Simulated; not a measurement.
# SnH4Cl2O: geometry relaxation

- system: SnH4Cl2O
- method: RKS r2SCAN-D4/def2-SVP

The input holds or restrains some coordinates. It belongs to a series of runs on one base structure; here: pulled along the bonds that form and break, towards end A. Figures and captions count atoms from 1; the log counts them from 0 in places.

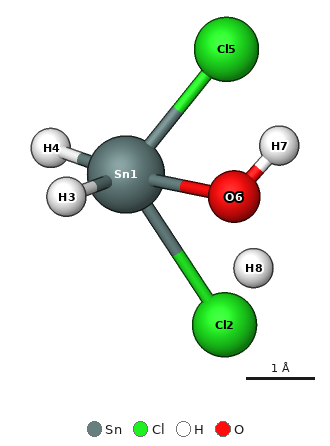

The starting structure (ball-and-stick view, seen at a tilt; atoms are numbered from 1 in the order of the input). Sticks mark near contacts.

## The input
```yaml
crystal:
  periodic: [false, false, false]
  atoms:
    - { symbol: Sn, position_ang: [0.0, 0.0, 0.0] }
    - { symbol: Cl, position_ang: [0.0, 0.0, 2.76] }
    - { symbol: H, position_ang: [1.6408, 0.0, -0.5794] }
    - { symbol: H, position_ang: [-0.8195, 1.4198, -0.5794] }
    - { symbol: Cl, position_ang: [-1.1351, -1.9666, -0.8025] }
    - { symbol: O, position_ang: [0.8409, -1.973, 0.7126] }
    - { symbol: H, position_ang: [0.2061, -2.7188, 0.466] }
    - { symbol: H, position_ang: [0.5927, -1.3904, 1.9362] }
basis:
  gaussian: { orbitals: def2-SVP }
hamiltonian:
  xc: r2scan
  dispersion: d4
relax:
  f_tol: 0.15
  max_steps: 25
  restrain:
    - { distance: [0, 5], at: 3.16, k: 30.0 }
    - { distance: [7, 1], at: 2.57, k: 30.0 }
    - { distance: [0, 1], at: 2.41, k: 30.0 }
    - { distance: [7, 5], at: 1.01, k: 30.0 }
output:
  orbitals: {}
```

Hardware: 4 threads of Arm Neoverse V1, 24 GiB of memory available, shared host.

Command:
```bash
dft run input.yaml --threads 4 --pin off --max-ram 5120MiB --backend cpu --events-out ev --progress --plain --runs-dir out
```

## Output
```
The last accepted step is kept in [file] (removed where the run ends without a failure and the disk answers)
Engine: dft, aarch64-unknown-linux-gnu
Functional definition: r2SCAN
  parameter k0 = 0.174
  parameter k1 = 0.065
  parameter a1 = 4.9479
  exchange = r2scan_x(k0 = k0, k1 = k1, a1 = a1)
  correlation = r2scan_c
1056 factors; their error is unknown
mean field evaluation 1: about -32973.0614 eV, gradient 5.3e1 eV
mean field evaluation 2: about -32888.3103 eV, gradient 1.7e2 eV
mean field evaluation 4: about -32978.1230 eV, gradient 1.4e1 eV
mean field evaluation 8: about -32978.6625 eV, gradient 8.7e-2 eV
mean field evaluation 16: about -32978.6266 eV, gradient 1.6e-5 eV
mean field -32978.62655575 eV, -1211.9421722080 hartree, gradient 1.7e-5 eV, S^2 0.000000; 0 other end points of the search recorded, 0 dependent functions left out
the calculation of the forces begins
reference -32978.62656590 eV, -1211.9421725810 hartree; 34, 34 occupied and 62, 62 virtual orbitals, 1056 factors
relax step   1: F+E_penalty+E_count = -32978.67505286 eV  Δ(F+E_penalty+E_count) = +0.000e0 eV  max|allowed force component| = 4.093e0 eV/Å  E_restraint = 26.81828826 eV  max|allowed force component, restraints' pulls added| = 2.670e1 eV/Å  Δτ_max = 0.0000 Å  (29 SCF iters, accepted)
  distance Sn 0 - O 5 = 2.2600 Å
  distance H 7 - Cl 1 = 1.7214 Å
  distance Sn 0 - Cl 1 = 2.7600 Å
  distance H 7 - O 5 = 1.3778 Å
these checks for a lower state are left out or cut short: starts, cluster_reference, orbital_swaps, neighbouring_geometries, increment
1056 factors; their error is unknown
mean field -32979.34992349 eV, -1211.9687554818 hartree, gradient 1.3e-5 eV, S^2 0.000000; 0 other end points of the search recorded, 0 dependent functions left out
the calculation of the forces begins
reference -32979.34993372 eV, -1211.9687558581 hartree; 34, 34 occupied and 62, 62 virtual orbitals, 1056 factors
relax step   2: F+E_penalty+E_count = -32979.39769211 eV  Δ(F+E_penalty+E_count) = -7.226e-1 eV  max|allowed force component| = 3.618e0 eV/Å  E_restraint = 11.78755670 eV  max|allowed force component, restraints' pulls added| = 1.883e1 eV/Å  Δτ_max = 0.1949 Å  (35 SCF iters, accepted)
  distance Sn 0 - O 5 = 2.5504 Å
  distance H 7 - Cl 1 = 2.0161 Å
  distance Sn 0 - Cl 1 = 2.6930 Å
  distance H 7 - O 5 = 1.1756 Å
these checks for a lower state are left out or cut short: starts, cluster_reference, orbital_swaps, neighbouring_geometries, increment
1056 factors; their error is unknown
mean field evaluation 32: about -32979.9704 eV, gradient 9.0e-6 eV
mean field -32979.97036061 eV, -1211.9915561255 hartree, gradient 8.9e-6 eV, S^2 0.000000; 0 other end points of the search recorded, 0 dependent functions left out
the calculation of the forces begins
reference -32979.97037082 eV, -1211.9915565007 hartree; 34, 34 occupied and 62, 62 virtual orbitals, 1056 factors
relax step   3: F+E_penalty+E_count = -32980.01787323 eV  Δ(F+E_penalty+E_count) = -6.202e-1 eV  max|allowed force component| = 3.716e0 eV/Å  E_restraint = 3.78183022 eV  max|allowed force component, restraints' pulls added| = 9.645e0 eV/Å  Δτ_max = 0.1948 Å  (35 SCF iters, accepted)
  distance Sn 0 - O 5 = 2.7766 Å
  distance H 7 - Cl 1 = 2.3002 Å
  distance Sn 0 - Cl 1 = 2.5899 Å
  distance H 7 - O 5 = 1.0050 Å
these checks for a lower state are left out or cut short: starts, cluster_reference, orbital_swaps, neighbouring_geometries, increment
1056 factors; their error is unknown
mean field -32980.47756216 eV, -1212.0101954389 hartree, gradient 2.6e-5 eV, S^2 0.000000; 0 other end points of the search recorded, 0 dependent functions left out
the calculation of the forces begins
reference -32980.47757241 eV, -1212.0101958156 hartree; 34, 34 occupied and 62, 62 virtual orbitals, 1056 factors
relax step   4: F+E_penalty+E_count = -32980.52503218 eV  Δ(F+E_penalty+E_count) = -5.072e-1 eV  max|allowed force component| = 2.604e0 eV/Å  E_restraint = 0.52204174 eV  max|allowed force component, restraints' pulls added| = 5.574e0 eV/Å  Δτ_max = 0.1949 Å  (33 SCF iters, accepted)
  distance Sn 0 - O 5 = 3.0038 Å
  distance H 7 - Cl 1 = 2.4974 Å
  distance Sn 0 - Cl 1 = 2.4583 Å
  distance H 7 - O 5 = 0.9570 Å
these checks for a lower state are left out or cut short: starts, cluster_reference, orbital_swaps, neighbouring_geometries, increment
1056 factors; their error is unknown
mean field -32980.98339801 eV, -1212.0287845635 hartree, gradient 9.4e-6 eV, S^2 0.000000; 0 other end points of the search recorded, 0 dependent functions left out
the calculation of the forces begins
reference -32980.98340833 eV, -1212.0287849426 hartree; 34, 34 occupied and 62, 62 virtual orbitals, 1056 factors
relax step   5: F+E_penalty+E_count = -32981.03123708 eV  Δ(F+E_penalty+E_count) = -5.062e-1 eV  max|allowed force component| = 1.436e0 eV/Å  E_restraint = 0.03654036 eV  max|allowed force component, restraints' pulls added| = 1.900e0 eV/Å  Δτ_max = 0.1949 Å  (34 SCF iters, accepted)
  distance Sn 0 - O 5 = 3.1469 Å
  distance H 7 - Cl 1 = 2.5896 Å
  distance Sn 0 - Cl 1 = 2.3995 Å
  distance H 7 - O 5 = 0.9679 Å
these checks for a lower state are left out or cut short: starts, cluster_reference, orbital_swaps, neighbouring_geometries, increment
1056 factors; their error is unknown
mean field -32981.07354720 eV, -1212.0320974848 hartree, gradient 9.7e-6 eV, S^2 0.000000; 0 other end points of the search recorded, 0 dependent functions left out
the calculation of the forces begins
reference -32981.07355765 eV, -1212.0320978690 hartree; 34, 34 occupied and 62, 62 virtual orbitals, 1056 factors
relax step   6: F+E_penalty+E_count = -32981.12151937 eV  Δ(F+E_penalty+E_count) = -9.028e-2 eV  max|allowed force component| = 9.194e-1 eV/Å  E_restraint = 0.01550036 eV  max|allowed force component, restraints' pulls added| = 5.136e-1 eV/Å  Δτ_max = 0.2000 Å  (34 SCF iters, accepted)
  distance Sn 0 - O 5 = 3.1495 Å
  distance H 7 - Cl 1 = 2.5772 Å
  distance Sn 0 - Cl 1 = 2.3992 Å
  distance H 7 - O 5 = 0.9825 Å
these checks for a lower state are left out or cut short: starts, cluster_reference, orbital_swaps, neighbouring_geometries, increment
1056 factors; their error is unknown
mean field evaluation 64: about -32981.0983 eV, gradient 1.1e-5 eV
mean field -32981.09826964 eV, -1212.0330060181 hartree, gradient 1.1e-5 eV, S^2 0.000000; 0 other end points of the search recorded, 0 dependent functions left out
the calculation of the forces begins
reference -32981.09828017 eV, -1212.0330064051 hartree; 34, 34 occupied and 62, 62 virtual orbitals, 1056 factors
relax step   7: F+E_penalty+E_count = -32981.14596230 eV  Δ(F+E_penalty+E_count) = -2.444e-2 eV  max|allowed force component| = 6.229e-1 eV/Å  E_restraint = 0.01234135 eV  max|allowed force component, restraints' pulls added| = 9.550e-2 eV/Å  Δτ_max = 0.1918 Å  (28 SCF iters, accepted)
```

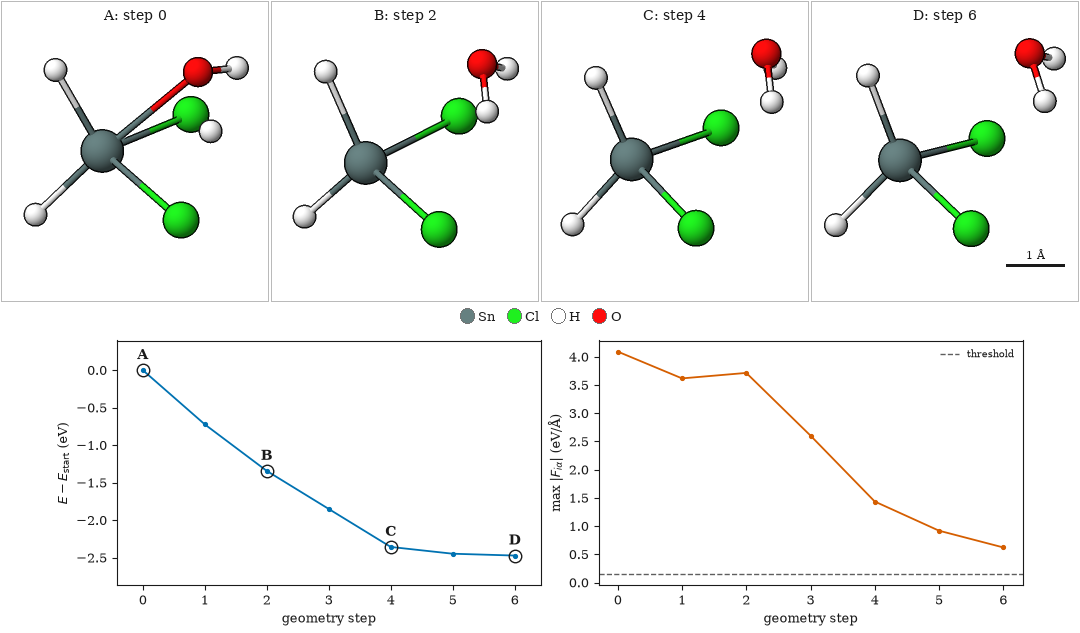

Frames of the restrained relaxation (ball-and-stick view, seen at a tilt) above the curves, on which the letters mark them (the first geometry is step 0 here and step 1 in the log).

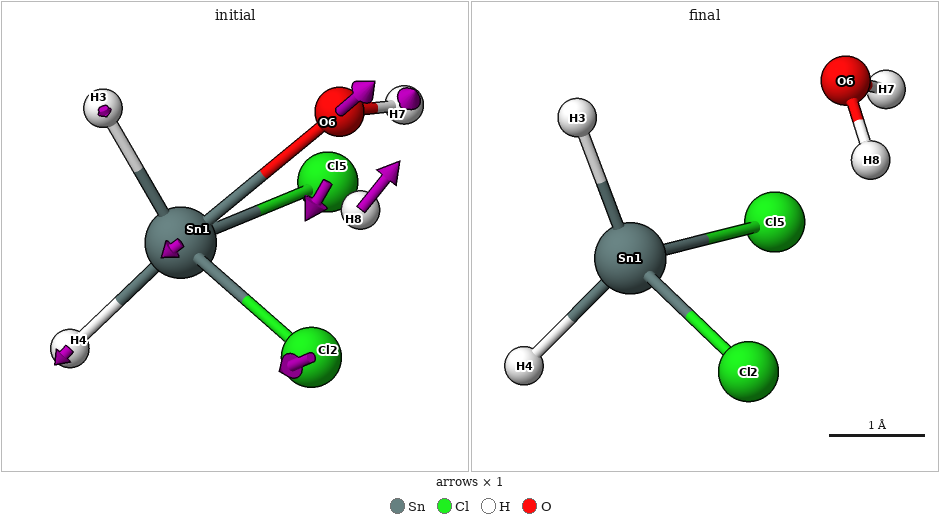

Before (left) and after (right) the restrained relaxation, at one scale (ball-and-stick view, seen at a tilt). The pink arrows give the displacements, at true length. After 6 geometry steps the energy has fallen by 2.471 eV. The largest force component goes from 4.1 to 0.62 eV/Å. The largest move after the best rigid fit is that of H8, 0.67 Å. By element the largest moves are H 0.67 Å, O 0.66 Å, Cl 0.60 Å, Sn 0.28 Å. Among the contacts that change: Sn1–O6 2.260 → 3.153 Å, O6–H8 1.378 → 0.986 Å, Sn1–Cl2 2.760 → 2.396 Å, Sn1–H3 1.740 → 1.693 Å. New bonds form: O6–H8 (1.38 → 0.99 Å). Bonds break: Sn1–O6 (2.26 → 3.15 Å). Among the angles that change: H3–Sn1–H4 109.5° → 119.4°, Cl2–Sn1–H4 109.5° → 105.0°, Cl2–Sn1–Cl5 109.5° → 105.5°. (Atoms are counted from 1 in the order of the input.)

```
  distance Sn 0 - O 5 = 3.1534 Å
  distance H 7 - Cl 1 = 2.5726 Å
  distance Sn 0 - Cl 1 = 2.3962 Å
  distance H 7 - O 5 = 0.9859 Å
1056 factors; their error is unknown
mean field -32981.09826964 eV, -1212.0330060181 hartree, gradient 1.1e-5 eV, S^2 0.000000; 1 other end points of the search recorded, 0 dependent functions left out
the calculation of the forces begins
reference -32981.09828017 eV, -1212.0330064051 hartree; 34, 34 occupied and 62, 62 virtual orbitals, 1056 factors
Total energy: -32981.14597283 eV, -1212.0347590778 hartree
Atom 0 at    -0.084234     0.258680    -0.070688 Å, force     0.076584    -0.259270     0.387178 eV/Å
Atom 1 at    -0.289133     0.238864     2.316698 Å, force     0.030629     0.041516    -0.363896 eV/Å
Atom 2 at     1.521790     0.014254    -0.548514 Å, force     0.019740     0.066786    -0.000198 eV/Å
Atom 3 at    -0.899036     1.669044    -0.570712 Å, force    -0.036039     0.036781     0.015559 eV/Å
Atom 4 at    -1.422363    -1.534988    -0.833799 Å, force     0.011879     0.016131     0.008217 eV/Å
Atom 5 at     1.213449    -2.382595     1.062176 Å, force    -0.433134     0.413818     0.590008 eV/Å
Atom 6 at     0.465818    -2.847302     0.657823 Å, force    -0.009987    -0.041505    -0.014014 eV/Å
Atom 7 at     0.819609    -2.044956     1.900516 Å, force     0.340329    -0.274257    -0.622853 eV/Å
Dipole moment:     0.039355     0.301284    -0.227727 e Å
```

## Trajectory as extended XYZ (Å, eV, eV/Å), 7 frames, from step=1 to step=7
```
8
Properties=species:S:1:pos:R:3:forces:R:3 step=1 energy=-32978.67505
Sn    0.0000    0.0000    0.0000    1.2631  -1.2534  -0.0409
Cl    0.0000    0.0000    2.7600    0.1471  -0.3060  -1.5545
H     1.6408    0.0000   -0.5794   -0.3328   0.5182   0.0751
H    -0.8195    1.4198   -0.5794   -0.3357  -0.2473   0.5598
Cl   -1.1351   -1.9666   -0.8025   -2.3769   0.5943  -1.8130
O     0.8409   -1.9730    0.7126    0.4438   0.8495   4.0928
H     0.2061   -2.7188    0.4660    0.8839   1.3173   0.9259
H     0.5927   -1.3904    1.9362    0.3075  -1.4727  -2.2452
8
Properties=species:S:1:pos:R:3:forces:R:3 step=2 energy=-32979.39769
Sn   -0.0475    0.1261    0.0330    2.2002  -3.0751   0.7766
Cl   -0.0517    0.1217    2.7259   -0.0753   0.0826  -1.9456
H     1.6334    0.0065   -0.5771   -0.9545   0.4567   0.3987
H    -0.8273    1.4247   -0.5760   -1.0465   0.9957  -0.0839
Cl   -1.1539   -1.9527   -0.8164   -1.0821   1.3197  -0.6860
O     0.9143   -2.0993    0.8252   -0.1784   2.0204   3.6183
H     0.2067   -2.7170    0.4741    0.6189   0.9761   1.1991
H     0.6520   -1.5389    1.8248    0.5178  -2.7761  -3.2773
8
Properties=species:S:1:pos:R:3:forces:R:3 step=3 energy=-32980.01787
Sn   -0.0766    0.2208    0.0763    2.5072  -3.7156   0.9092
Cl   -0.1017    0.2387    2.6660   -0.1278   0.1230  -1.9484
H     1.6146    0.0121   -0.5680   -1.2169   0.4584   0.6074
H    -0.8476    1.4489   -0.5826   -1.3756   1.5793  -0.4832
Cl   -1.1568   -1.9282   -0.8151   -0.5150   1.6081  -0.1146
O     0.9733   -2.2107    0.9101    0.0181   0.5020   0.8237
H     0.2102   -2.7084    0.4908    0.8110   0.9266   1.1928
H     0.7107   -1.7021    1.7361   -0.1010  -1.4818  -0.9869
8
Properties=species:S:1:pos:R:3:forces:R:3 step=4 energy=-32980.52503
Sn   -0.0709    0.2681    0.0981    1.3472  -2.6044   0.0192
Cl   -0.1431    0.3361    2.5544   -0.0684  -0.0109  -1.2683
H     1.5657    0.0321   -0.5393   -0.7757   0.3305   0.5208
H    -0.8964    1.5012   -0.5962   -0.8173   0.8524  -0.1661
Cl   -1.1653   -1.8564   -0.8053   -0.1274   1.5142   0.2511
O     1.0522   -2.3742    0.9809   -0.3348  -0.5612  -1.0427
H     0.2268   -2.6985    0.5048    1.2240   0.5849   1.0255
H     0.7568   -1.8375    1.7161   -0.4476  -0.1056   0.6605
8
Properties=species:S:1:pos:R:3:forces:R:3 step=5 energy=-32981.03124
Sn   -0.0497    0.2338   -0.0221    0.0802  -0.0251   0.4628
Cl   -0.1616    0.3480    2.3721   -0.0317  -0.0838  -0.4942
H     1.5565    0.0849   -0.4891    0.2161   0.0463  -0.0768
H    -0.9831    1.5431   -0.5778   -0.0545   0.0338   0.0186
Cl   -1.2234   -1.6833   -0.7599   -0.3434   0.0488  -0.1431
O     1.1180   -2.4834    1.0532   -1.1633  -0.0783  -1.0312
H     0.2840   -2.6735    0.5151    1.4363   0.2075   1.1248
H     0.7853   -1.9986    1.8220   -0.1398  -0.1491   0.1391
8
Properties=species:S:1:pos:R:3:forces:R:3 step=6 energy=-32981.12152
Sn   -0.0304    0.2660   -0.0820    0.0235  -0.1575   0.5245
Cl   -0.1525    0.2522    2.3141   -0.0236   0.1218  -0.4152
H     1.5772    0.1821   -0.6229   -0.0332  -0.0080   0.0253
H    -0.9987    1.5976   -0.5588    0.0666  -0.0740   0.0373
Cl   -1.2659   -1.6302   -0.7830   -0.1067   0.0551  -0.1113
O     1.1368   -2.4131    1.0924   -0.9194   0.1064   0.2939
H     0.3442   -2.7383    0.6152    0.5136   0.0230   0.0551
H     0.7151   -2.1453    1.9384    0.4792  -0.0668  -0.4097
8
Properties=species:S:1:pos:R:3:forces:R:3 step=7 energy=-32981.14596
Sn   -0.0842    0.2587   -0.0707    0.0766  -0.2593   0.3872
Cl   -0.2891    0.2389    2.3167    0.0306   0.0415  -0.3639
H     1.5218    0.0143   -0.5485    0.0197   0.0668  -0.0002
H    -0.8990    1.6690   -0.5707   -0.0360   0.0368   0.0156
Cl   -1.4224   -1.5350   -0.8338    0.0119   0.0161   0.0082
O     1.2134   -2.3826    1.0622   -0.4331   0.4138   0.5900
H     0.4658   -2.8473    0.6578   -0.0100  -0.0415  -0.0140
H     0.8196   -2.0450    1.9005    0.3403  -0.2743  -0.6229
```

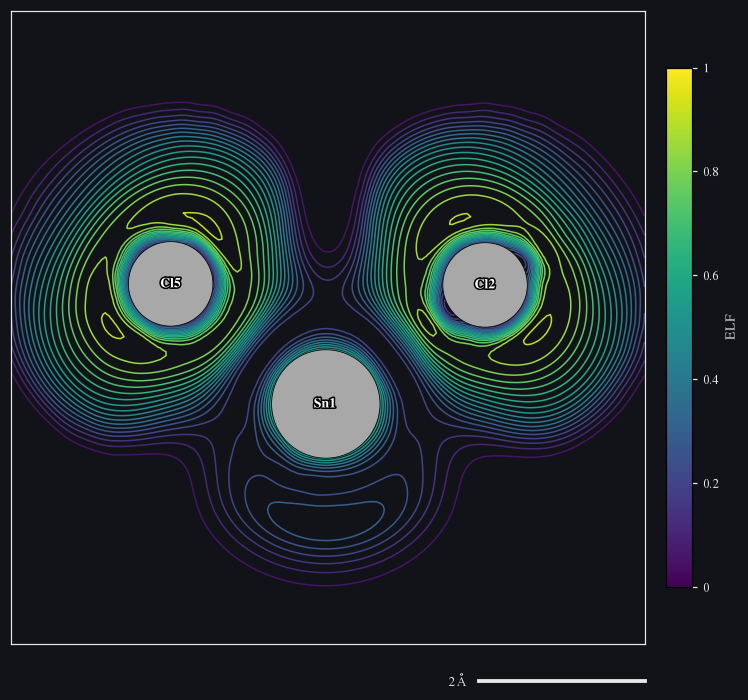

ELF on the plane of atoms Cl2, Sn1 and Cl5. Grey discs, where drawn, cover atomic cores. Sn–Cl (2.36 Å): the ELF peaks at about 0.80 in the valence shell of Cl, 0.8 Å from its nucleus, and drops to about 0.15 between the two atoms.

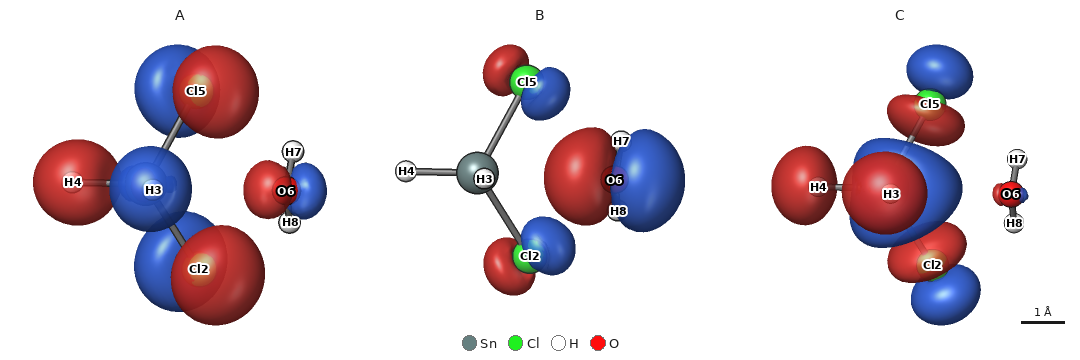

Three frontier orbitals at ±0.1 Å⁻³ᐟ² (blue and red are the two phases). A is the HOMO−1 (−7.85 eV). It lies mainly on Cl2 (35 %), Cl5 (25 %), Sn1 (10 %), H4 (10 %) and H3 (10 %). B is the HOMO (−7.25 eV). C is the LUMO (−2.26 eV). By Hirshfeld shares it lies mainly on Sn1 (40 %), Cl2 (20 %), Cl5 (15 %), H3 (10 %) and H4 (10 %). The HOMO–LUMO gap is 4.99 eV between the orbital energies.

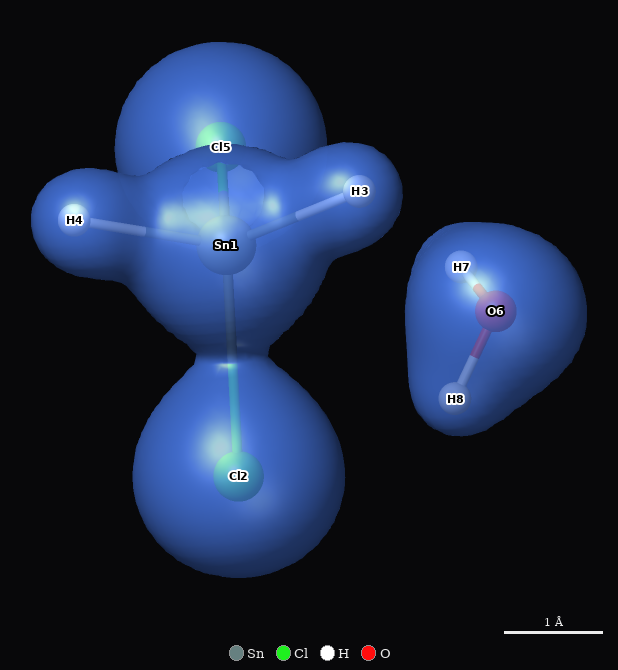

Isosurface of the total electron density at 0.4 e/Å³ (blue), seen at a tilt. At this value the surface falls into two separate pieces. It is pinched off along the Sn···O (3.15 Å) contacts. On the grid the lowest density along these lines, outside the cores, is 0.08 e/Å³ (Sn···O, 3.15 Å), 0.51 e/Å³ (Sn–Cl, 2.36 Å), 2.3 e/Å³ (O–H, 0.97 Å) and 0.77 e/Å³ (Sn–H, 1.69 Å).

## Results in brief

| quantity | value |
| --- | --- |
| outcome | converged under the restraints of the input |
| total energy | −32981.1460 eV |
| mean-field energy | −32981.0983 eV |
| largest force (length of the vector) at the end, held atoms and coordinates included | 0.841 eV/Å |
| wall time | 18 s (CPU time 66 s) |
| peak memory | 0.17 GiB |
